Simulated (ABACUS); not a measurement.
**Single-point calculation, with input and output: CsLiCr2Te2S3 (part 1 of 4)**

The run: single-point calculation of CsLiCr2Te2S3 (9 atoms in the cell). Method and program: Kohn-Sham DFT of a periodic cell, PBE, PseudoDojo NC SR 0.4.1 PBE standard, spin-polarised (ABACUS 3.10.1).

The structure was built on a prototype by a generator; it need not be a known phase. It belongs to a series of runs on one base structure; here: magnetic_order = ferri.

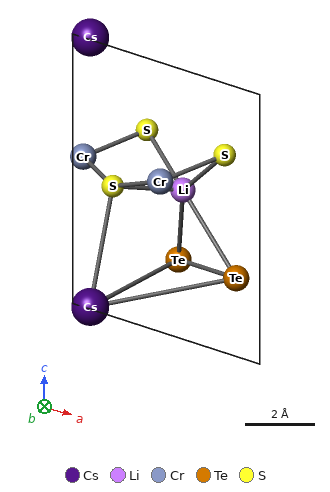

**Figure 1.** The structure (ball-and-stick view of the cell of the calculation, along the b axis).

**The input**
```
INPUT_PARAMETERS
suffix              CsLiCr2Te2S3
calculation         scf
basis_type          lcao
pseudo_dir          ./
orbital_dir         ./
symmetry            0
dft_functional      pbe
ecutwfc             100
pseudo_rcut         7
nspin               2
nbands              57
ks_solver           genelpa
smearing_method     fd
smearing_sigma      0.00367493
scf_thr             1e-07
scf_nmax            100
mixing_type         broyden
mixing_beta         0.4
cal_force           1
cal_stress          1
out_mul             1
out_chg             1
out_pot             2
out_elf             1
```

**File STRU**
```
ATOMIC_SPECIES
Cs 132.9055 Cs.upf
Li 6.9400 Li.upf
Cr 51.9961 Cr.upf
Te 127.6000 Te.upf
S 32.0600 S.upf

NUMERICAL_ORBITAL
Cs_confined-atom_10au_3s2p2d.orb
Li_confined-atom_8au_3s1p.orb
Cr_confined-atom_7au_3s2p2d1f.orb
Te_confined-atom_8au_2s2p2d.orb
S_confined-atom_7au_2s2p1d.orb

LATTICE_CONSTANT
1.8897261246

LATTICE_VECTORS
3.4216200000 -5.1806900000 0.0078400000
3.4216200000 5.1806900000 0.0078400000
-2.9041100000 0.0000000000 7.4309300000

ATOMIC_POSITIONS
Direct

Cs
0.0
1
0.0937400000 0.0937400000 0.0085300000 1 1 1 mag 0

Li
0.0
1
0.5887500000 0.5887500000 0.5533600000 1 1 1 mag 0

Cr
0.0
2
0.0564600000 0.4675500000 0.5579000000 1 1 1 mag 3
0.4675500000 0.0564600000 0.5579000000 1 1 1 mag -1.5

Te
0.0
2
0.5648600000 0.8735700000 0.2903500000 1 1 1 mag 0
0.8735700000 0.5648600000 0.2903500000 1 1 1 mag 0

S
0.0
3
0.8115100000 0.3969700000 0.7334700000 1 1 1 mag 0
0.3969700000 0.8115100000 0.7334700000 1 1 1 mag 0
0.2140400000 0.2140400000 0.4837100000 1 1 1 mag 0
```

**File KPT**
```
K_POINTS
0
Gamma
3 3 2 0 0 0
```

Hardware: 4 threads of Intel Xeon (Granite Rapids), 192 GiB of memory available, shared host.

Command:
```bash
OMP_NUM_THREADS=1 mpirun -np 4 abacus > log
```

**Output**
```
ABACUS v3.10.1

               Atomic-orbital Based Ab-initio Computation at UStc

 ------------------------------------------------------------------------------------

 READING GENERAL INFORMATION
                           global_out_dir = OUT.CsLiCr2Te2S3/
                           global_in_card = INPUT
                               pseudo_dir = ./
                              orbital_dir = ./
                                    DSIZE = 4
                                    GSIZE = 1

 READING UNITCELL INFORMATION
                                    ntype = 5
                  lattice constant (Bohr) = 1.88973
              lattice constant (Angstrom) = 1

 READING ATOM TYPE 1
                               atom label = Cs
                      L=0, number of zeta = 3
                      L=1, number of zeta = 2
                      L=2, number of zeta = 2
             number of atom for this type = 1
               magnetization of element 1 = 0

 READING ATOM TYPE 2
                               atom label = Li
                      L=0, number of zeta = 3
                      L=1, number of zeta = 1
             number of atom for this type = 1
               magnetization of element 2 = 0

 READING ATOM TYPE 3
                               atom label = Cr
                      L=0, number of zeta = 3
                      L=1, number of zeta = 2
                      L=2, number of zeta = 2
                      L=3, number of zeta = 1
             number of atom for this type = 2
               magnetization of element 3 = 3
       magnetization of element 3 (atom2) = -1.5

 READING ATOM TYPE 4
                               atom label = Te
                      L=0, number of zeta = 2
                      L=1, number of zeta = 2
                      L=2, number of zeta = 2
             number of atom for this type = 2
               magnetization of element 4 = 0

 READING ATOM TYPE 5
                               atom label = S
                      L=0, number of zeta = 2
                      L=1, number of zeta = 2
                      L=2, number of zeta = 1
             number of atom for this type = 3
               magnetization of element 5 = 0

                        TOTAL ATOM NUMBER = 9
DIRECT COORDINATES
    atom                   x                   y                   z     mag                  vx                  vy                  vz
taud_Cs1            0.0937400000        0.0937400000        0.0085300000  0.0000        0.0000000000        0.0000000000        0.0000000000
taud_Li1            0.5887500000        0.5887500000        0.5533600000  0.0000        0.0000000000        0.0000000000        0.0000000000
taud_Cr1            0.0564600000        0.4675500000        0.5579000000  3.0000        0.0000000000        0.0000000000        0.0000000000
taud_Cr2            0.4675500000        0.0564600000        0.5579000000 -1.5000        0.0000000000        0.0000000000        0.0000000000
taud_Te1            0.5648600000        0.8735700000        0.2903500000  0.0000        0.0000000000        0.0000000000        0.0000000000
taud_Te2            0.8735700000        0.5648600000        0.2903500000  0.0000        0.0000000000        0.0000000000        0.0000000000
taud_S1            0.8115100000        0.3969700000        0.7334700000  0.0000        0.0000000000        0.0000000000        0.0000000000
taud_S2            0.3969700000        0.8115100000        0.7334700000  0.0000        0.0000000000        0.0000000000        0.0000000000
taud_S3            0.2140400000        0.2140400000        0.4837100000  0.0000        0.0000000000        0.0000000000        0.0000000000

                          Volume (Bohr^3) = 1779.42
                             Volume (A^3) = 263.682

 Lattice vectors: (Cartesian coordinate: in unit of a_0)
             +3.42162            -5.18069            +0.00784
             +3.42162            +5.18069            +0.00784
             -2.90411                  +0            +7.43093
 Reciprocal vectors: (Cartesian coordinate: in unit of 2 pi/a_0)
            +0.145999          -0.0965122          +0.0570584
            +0.145999          +0.0965122          +0.0570584
         -0.000308072                  -0           +0.134452
 The esolver type has been set to : ksdft_lcao

                PAO radial cut off (Bohr) = 7

 Read in pseudopotential file is Cs.upf
                     pseudopotential type = NC
          exchange-correlation functional = PBE
                 nonlocal core correction = 1
                        valence electrons = 9
                                     lmax = 3
                           number of zeta = 3
                     number of projectors = 8
                           L of projector = 0
                           L of projector = 0
                           L of projector = 1
                           L of projector = 1
                           L of projector = 2
                           L of projector = 2
                           L of projector = 3
                           L of projector = 3
                PAO radial cut off (Bohr) = 7

 Read in pseudopotential file is Li.upf
                     pseudopotential type = NC
          exchange-correlation functional = PBE
                 nonlocal core correction = 0
                        valence electrons = 3
                                     lmax = 1
                           number of zeta = 2
                     number of projectors = 4
                           L of projector = 0
                           L of projector = 0
                           L of projector = 1
                           L of projector = 1
                PAO radial cut off (Bohr) = 7

 Read in pseudopotential file is Cr.upf
                     pseudopotential type = NC
          exchange-correlation functional = PBE
                 nonlocal core correction = 1
                        valence electrons = 14
                                     lmax = 2
                           number of zeta = 4
                     number of projectors = 6
                           L of projector = 0
                           L of projector = 0
                           L of projector = 1
                           L of projector = 1
                           L of projector = 2
                           L of projector = 2
                PAO radial cut off (Bohr) = 7

 Read in pseudopotential file is Te.upf
                     pseudopotential type = NC
          exchange-correlation functional = PBE
                 nonlocal core correction = 1
                        valence electrons = 16
                                     lmax = 2
                           number of zeta = 3
                     number of projectors = 6
                           L of projector = 0
                           L of projector = 0
                           L of projector = 1
                           L of projector = 1
                           L of projector = 2
                           L of projector = 2
                PAO radial cut off (Bohr) = 7

 Read in pseudopotential file is S.upf
                     pseudopotential type = NC
          exchange-correlation functional = PBE
                 nonlocal core correction = 1
                        valence electrons = 6
                                     lmax = 2
                           number of zeta = 2
                     number of projectors = 6
                           L of projector = 0
                           L of projector = 0
                           L of projector = 1
                           L of projector = 1
                           L of projector = 2
                           L of projector = 2
     initial pseudo atomic orbital number = 57
 The readin total magnetization is 1.5

 SETUP THE ELECTRONS NUMBER
            electron number of element Cs = 9
      total electron number of element Cs = 9
            electron number of element Li = 3
      total electron number of element Li = 3
            electron number of element Cr = 14
      total electron number of element Cr = 28
            electron number of element Te = 16
      total electron number of element Te = 32
             electron number of element S = 6
       total electron number of element S = 18
            AUTOSET number of electrons:  = 90
                           occupied bands = 45
                                   NLOCAL = 152
                                   NBANDS = 57
                                   NBANDS = 57
                                   NLOCAL = 152

%%%%%%%%%%%%%%%%%%%%%%%%%%%%%%%%%%%%%%%%%%%%%%%%%%%%%%%%%%%%%%%%%%%%%%%%%%%%%%%%%%%%%%%%%%%%%%%%%%%%%%%%%%
 Warning: the number of valence electrons in pseudopotential > 1 for Cs: [Xe] 6s1
 Warning: the number of valence electrons in pseudopotential > 1 for Li: [He] 2s1
 Warning: the number of valence electrons in pseudopotential > 6 for Cr: [Ar] 3d5 4s1
 Warning: the number of valence electrons in pseudopotential > 6 for Te: [Kr] 4d10 5s2 5p4
 Pseudopotentials with additional electrons can yield (more) accurate outcomes, but may be less efficient.
 If you're confident that your chosen pseudopotential is appropriate, you can safely ignore this warning.
%%%%%%%%%%%%%%%%%%%%%%%%%%%%%%%%%%%%%%%%%%%%%%%%%%%%%%%%%%%%%%%%%%%%%%%%%%%%%%%%%%%%%%%%%%%%%%%%%%%%%%%%%%

 SETUP THE PLANE WAVE BASIS
 energy cutoff for charge/potential (unit:Ry) = 400
            fft grid for charge/potential = [ 75, 75, 96 ]
                        fft grid division = [ 5, 5, 4 ]
        big fft grid for charge/potential = [ 15, 15, 24 ]
                                     nbxx = 1350
                                     nrxx = 135000

 SETUP PLANE WAVES FOR CHARGE/POTENTIAL
                    number of plane waves = 240485
                         number of sticks = 4047

 PARALLEL PW FOR CHARGE/POTENTIAL
     PROC   COLUMNS(POT)             PW
        1           1012          60122
        2           1011          60121
        3           1013          60121
        4           1011          60121
 --------------- sum -------------------
        4           4047         240485
                            number of |g| = 41276
                                  max |g| = 36.1816
                                  min |g| = 0.0372585

----------- Double Check Mixing Parameters Begin ------------
mixing_type: broyden
mixing_beta: 0.4
mixing_gg0: 1
mixing_gg0_min: 0.1
mixing_beta_mag: 1.6
mixing_gg0_mag: 0
mixing_ndim: 8
----------- Double Check Mixing Parameters End ------------

 SETUP K-POINTS
                                    nspin = 2
                   Input type of k points = Monkhorst-Pack(Gamma)
                                   nkstot = 18
                               nkstot_ibz = 10
K-POINTS REDUCTION ACCORDING TO SYMMETRY
     IBZ    DIRECT_X    DIRECT_Y    DIRECT_Z  WEIGHT  ibz2bz
       1  0.00000000  0.00000000  0.00000000  0.0556       0
       2  0.33333333  0.00000000  0.00000000  0.1111       1
       3  0.00000000  0.33333333  0.00000000  0.1111       3
       4  0.33333333  0.33333333  0.00000000  0.1111       4
       5 -0.33333333  0.33333333  0.00000000  0.1111       5
       6  0.00000000  0.00000000  0.50000000  0.0556       9
       7  0.33333333  0.00000000  0.50000000  0.1111      10
       8  0.00000000  0.33333333  0.50000000  0.1111      12
       9  0.33333333  0.33333333  0.50000000  0.1111      13
      10 -0.33333333  0.33333333  0.50000000  0.1111      14

                               nkstot now = 10
[... K-POINTS DIRECT COORDINATES: 10 rows ...]

           k-point number in this process = 10
       minimum distributed K point number = 10
                             nks(nspin=2) = 20
                          nkstot(nspin=2) = 20

[... K-POINTS CARTESIAN COORDINATES: 20 rows ...]

[... K-POINTS DIRECT COORDINATES: 20 rows ...]

 SETUP PLANE WAVES FOR WAVE FUNCTIONS
     energy cutoff for wavefunc (unit:Ry) = 100
              fft grid for wave functions = [ 75, 75, 96 ]
                    number of plane waves = 34579
                         number of sticks = 1109

 PARALLEL PW FOR WAVE FUNCTIONS
     PROC   COLUMNS(POT)             PW
        1            277           8644
        2            277           8644
        3            278           8647
        4            277           8644
 --------------- sum -------------------
        4           1109          34579

 SET NONLOCAL PSEUDOPOTENTIAL PROJECTORS
 SET NONLOCAL PSEUDOPOTENTIAL PROJECTORS
 SET NONLOCAL PSEUDOPOTENTIAL PROJECTORS
 SET NONLOCAL PSEUDOPOTENTIAL PROJECTORS
 SET NONLOCAL PSEUDOPOTENTIAL PROJECTORS
 max number of nonlocal projetors among all species is 8

 -------------------------------------------
 SELF-CONSISTENT
 -------------------------------------------

 SETUP SEARCHING RADIUS FOR PROGRAM TO SEARCH ADJACENT ATOMS
                  longest orb rcut (Bohr) = 10
   longest nonlocal projector rcut (Bohr) = 2.3
                     search radius (Bohr) = 24.6
              searching radius is (Bohr)) = 24.6
         searching radius unit is (Bohr)) = 1.89
                         PeriodicBoundary = 1
                        Radius(unit:lat0) = 13
                                   glayer = [ 4, 4, 3 ]
                             glayer_minus = [ 3, 3, 2 ]

Find the coordinate range of the input atom(unit:lat0).
                                  min_tau = [ -26.3, -33.2, -14.8 ]
                                  max_tau = [ 30.4, 33.2, 20.4 ]
                                BoxNumber = [ 7, 7, 5 ]

 SETUP EXTENDED REAL SPACE GRID FOR GRID INTEGRATION
                          real space grid = [ 75, 75, 96 ]
                 big cell numbers in grid = [ 15, 15, 24 ]
             meshcell numbers in big cell = [ 5, 5, 4 ]
                        extended fft grid = [ 15, 15, 18 ]
                dimension of extened grid = [ 46, 46, 61 ]
                            UnitCellTotal = 48
              Atom number in sub-FFT-grid = 9
    Local orbitals number in sub-FFT-grid = 152
                                ParaV.nnr = 66422
                                 init_chg = atomic

 LCAO ALGORITHM --------------- ION=   1  ELEC=   1--------------------------------
          total magnetism (Bohr mag/cell) = 2.18857
       absolute magnetism (Bohr mag/cell) = 3.63425
                        nelec for spin up = 46.0943
                      nelec for spin down = 43.9057

 Density error is 0.10331838398
----------------------------------------------------------
     Energy           Rydberg                 eV
----------------------------------------------------------
 E_KohnSham     -901.7963856588      -12269.5692807649
 E_Harris       -933.0455278960      -12694.7356728030
 E_Fermi        0.5001826278         6.8053337783
----------------------------------------------------------

 LCAO ALGORITHM --------------- ION=   1  ELEC=   2--------------------------------
          total magnetism (Bohr mag/cell) = 1.8156
       absolute magnetism (Bohr mag/cell) = 2.63278
                        nelec for spin up = 45.9078
                      nelec for spin down = 44.0922

 Density error is 0.156721704785
----------------------------------------------------------
     Energy           Rydberg                 eV
----------------------------------------------------------
 E_KohnSham     -901.4210796803      -12264.4629809641
 E_Harris       -830.4585073655      -11298.9676527454
 E_Fermi        0.3056881257         4.1591003199
----------------------------------------------------------

 LCAO ALGORITHM --------------- ION=   1  ELEC=   3--------------------------------
          total magnetism (Bohr mag/cell) = 3.60357
       absolute magnetism (Bohr mag/cell) = 3.71743
                        nelec for spin up = 46.8018
                      nelec for spin down = 43.1982

 Density error is 0.0643525074315
----------------------------------------------------------
     Energy           Rydberg                 eV
----------------------------------------------------------
 E_KohnSham     -902.8819737735      -12284.3394648055
 E_Harris       -910.4724591287      -12387.6133162219
 E_Fermi        0.4413485574         6.0048551851
----------------------------------------------------------

 LCAO ALGORITHM --------------- ION=   1  ELEC=   4--------------------------------
          total magnetism (Bohr mag/cell) = 1.61954
       absolute magnetism (Bohr mag/cell) = 2.32799
                        nelec for spin up = 45.8098
                      nelec for spin down = 44.1902

 Density error is 0.0536895768602
----------------------------------------------------------
     Energy           Rydberg                 eV
----------------------------------------------------------
 E_KohnSham     -903.0830176764      -12287.0748074335
 E_Harris       -906.2176841597      -12329.7241329367
 E_Fermi        0.4241310333         5.7705987519
----------------------------------------------------------
```

Time and hardware: the PBE single point behind this (9 atoms in its input) took 80 s of wall time on 4 MPI ranks of Intel Xeon 6975P-C (Granite Rapids). The machine was shared, so the time is rough.
